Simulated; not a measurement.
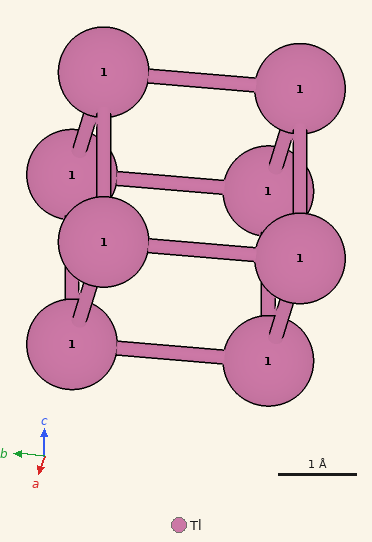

Fig. 1: The structure (ball-and-stick view of the cell of the calculation, seen at an oblique angle; atoms are numbered from 1 in the order of the input). Near neighbours in the crystal (not all of them lie inside the picture): Tl has 6 Tl at 2.58 Å.

## Tl: single-point calculation

Tl (Pm-3m, 1 atom in the cell), computed with DFT, PBE, all-electron LAPW.

The run did not end well. Figures and captions count atoms from 1; the log counts them from 0 in places.

What the program printed:
```
Tl: projections on atomic orbitals take those of the free atom 1s2 2s2 2p6 3s2 3p6 3d10 4s2 4p6 4d10 4f14 5s2 5p6 5d10 6s2 6p1, of charge +0.00 (hamiltonian.pseudopotentials.projection_atoms)
LAPW: plane waves up to 9.213 Å⁻¹, error target 1.0e-3 eV per atom; small_component_spin mean_spin; Tl in spheres of 1.290 Å, 45 of its electrons in bands, Dirac shells [] (how accurate: hamiltonian.pseudopotentials.lapw.basis_error, Limitations)
the run goes by scf.lower_state_search full: where its kind and settings allow, a search for a lower-energy state can add stability tests and further SCF calculations, which can take many times as long as the SCF (see the manual's entry of the key); standard usually adds fewer, off none
Engine: dft, aarch64-unknown-linux-gnu
Pseudopotentials: kind: all_electron
Pseudopotential: Tl, LAPW, valence charge 45, lapw/all_electron/scalar/gaussian/Tl, Koelling and Harmon's equation, gaussian nucleus
Functional definition: PBE
  parameter kappa = 0.804
  parameter beta = 0.06672455060314922
  exchange = pbe_x(kappa = kappa, mu = beta*pi^2/3)
  correlation = pbe_c(beta = beta)
Crystal: 1 atoms, lattice volume = 17.189 Å³
Basis set: ecut = 323.383045388565 eV, 251 PW (Γ), exchange–correlation at level 2
Bands: 27, of which v1, the nominal top of the filled ones, is band 23 counted from 1 (22 counted from 0)
Symmetry: 48 space group operations
Space group: Pm-3m (ITA 221), of the structure as read, at distance tolerance 2.6e-5 Å
k-points: 84 of 1728
Non-local potential: Tl, projectors of the file, none
Initial density: superposition of atomic densities (chi_scale 0.1, normalization cell)
Initial wavefunctions: plane waves of lowest kinetic energy (no species holds an atomic orbital)
Functional: x = pbe(κ = 0.804, μ = 0.2195149727645171), c = pbe(β = 0.06672455060314922)
iter 1 solved again at ethr=6.29e-5 eV; its pass at ethr=1.00e-1 eV (dr2=2.83e-2 eV) is discarded
SCF iter   1: F=—  HF=-550773.579476 eV  |F-HF|=—  |Δ(HF+E_count)|=         —  Δρ=1.84e-2  dr2=2.85e-2  ethr=6.29e-5  ⟨swp⟩=3.2  Hψ=14602  notcnv=0
preconditioner: auto → LDOS  [insulator: Δε(μ)=0.034 eV  Ē_g=21.629 eV  σ=0.005 eV  W_gap=0.67  n_scr=6 (ndim 8)  ℏωp=32.3 eV  f_vac=0.074  D(μ)=1.43/eV (n_scr^D=18)  ε∞_Penn≈3.2  β→1.0]
SCF iter   2: F=—  HF=-550773.507355 eV  |F-HF|=—  |Δ(HF+E_count)|=   7.21e-2  Δρ=1.27e-2  dr2=4.27e-3  ethr=6.29e-5  ⟨swp⟩=3.0  Hψ=7526  notcnv=0
SCF iter   3: F=—  HF=-550773.501925 eV  |F-HF|=—  |Δ(HF+E_count)|=   5.43e-3  Δρ=6.22e-3  dr2=2.42e-3  ethr=9.50e-6  ⟨swp⟩=3.0  Hψ=7768  notcnv=0
SCF iter   4: F=—  HF=-550773.500564 eV  |F-HF|=—  |Δ(HF+E_count)|=   1.36e-3  Δρ=2.48e-3  dr2=3.32e-4  ethr=5.38e-6  ⟨swp⟩=2.8  Hψ=7022  notcnv=0
iter 5 solved again at ethr=2.96e-8 eV; its pass at ethr=7.39e-7 eV (dr2=1.33e-5 eV) is discarded
SCF iter   5: F=—  HF=-550773.500961 eV  |F-HF|=—  |Δ(HF+E_count)|=   3.97e-4  Δρ=5.21e-4  dr2=1.33e-5  ethr=2.96e-8  ⟨swp⟩=2.0  Hψ=11680  notcnv=0
SCF iter   6: F=—  HF=-550773.501003 eV  |F-HF|=—  |Δ(HF+E_count)|=   4.15e-5  Δρ=4.95e-5  dr2=2.07e-7  ethr=2.96e-8  ⟨swp⟩=3.0  Hψ=7172  notcnv=0
SCF iter   7: F=-550773.501003 eV  HF=-550773.501003 eV  |F-HF|=8.15e-10  |Δ(HF+E_count)|=   4.16e-7  Δρ=2.73e-6  dr2=7.64e-10  ethr=4.60e-10  ⟨swp⟩=3.0  Hψ=6882  notcnv=0
SCF 1 converged in 7 iterations: F = -550773.501003 eV  dr2 = 7.64e-10
Symmetry: 1 space group operations
k-points: 868 of 1728 (time reversal used)
Initial density: read from a saved state, or passed on in memory by an earlier SCF of this step, an earlier step, the calling program or the single point that the run made first
iter 1 solved again at ethr=1.47e-9 eV; its pass at ethr=1.00e-1 eV (dr2=6.62e-7 eV) is discarded
SCF iter   1: F=—  HF=-550773.501003 eV  |F-HF|=—  |Δ(HF+E_count)|=         —  Δρ=2.63e-6  dr2=7.80e-10  ethr=1.47e-9  ⟨swp⟩=6.8  Hψ=214168  notcnv=0
preconditioner: auto → LDOS  [insulator: Δε(μ)=0.014 eV  Ē_g=22.019 eV  σ=0.005 eV  W_gap=0.67  n_scr=6 (ndim 8)  ℏωp=32.3 eV  f_vac=0.074  D(μ)=0.72/eV (n_scr^D=6)  ε∞_Penn≈3.2  β→1.0]
```

This output came from the following input.

Input file:
```yaml
crystal:
  lattice:
    - [2.5807992472, 0.0, 0.0]
    - [0.0, 2.5807992472, 0.0]
    - [0.0, 0.0, 2.5807992472]
  atoms:
    - { symbol: Tl, position: [0.0, 0.0, 0.0] }
kpoints:
  mp_grid: { grid: [12, 12, 12] }
scf:
  occupations: { method: gaussian, width: 0.005 }
  lower_state_search: full
hamiltonian:
  xc: pbe
  pseudopotentials: { kind: all_electron, lapw: { basis_error: 0.001 } }
output:
  forces: true
  stress: true
  eigenvalues: true
  populations: true
```

Run as:
```bash
dft run input.yaml --threads 1 --pin off --max-ram 2048MiB --backend cpu --events-out ev --progress --plain --runs-dir out
```

Outcome:

```tsv
quantity	value
outcome	stopped at the time limit
space group (tolerance 0.01 Å)	Pm-3m (221)
hardware	1 thread of Arm Neoverse V1, 24 GiB of memory available, shared host
wall time	2.2 min
peak memory	1.2 GiB
```

What went wrong:

Settings chosen away from the usual ones: scf.lower_state_search = "full", scf.occupations.method = "gaussian", scf.occupations.width = 0.005. The run was cut off by its time limit, so the output is incomplete.
